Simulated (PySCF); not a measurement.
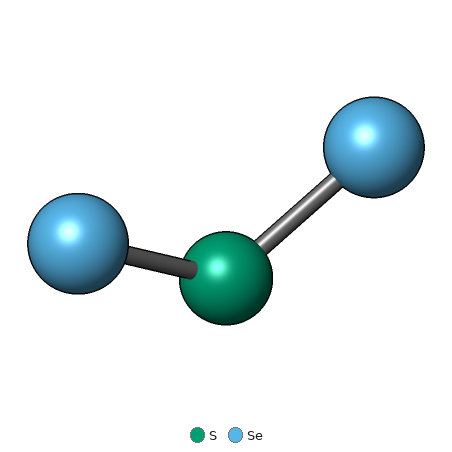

The geometry was computed by an optimisation with PBE0/def2-TZVP. Properties computed with RKS-based PBE0, S def2-TZVP, Se def2-TZVP; non-relativistic; density fitting (PySCF 2.14.0).

### Give the HOMO energy (Kohn–Sham orbital) at this level.

−7.13 eV.

### Estimate the HOMO–LUMO gap.

2.67 eV.

### Estimate the dipole moment.

0.12 D.

### What is the mean static polarisability?

76.3 bohr³.

The PySCF run behind this (3 atoms in its input) took 19 s on 4 threads (processor not recorded).
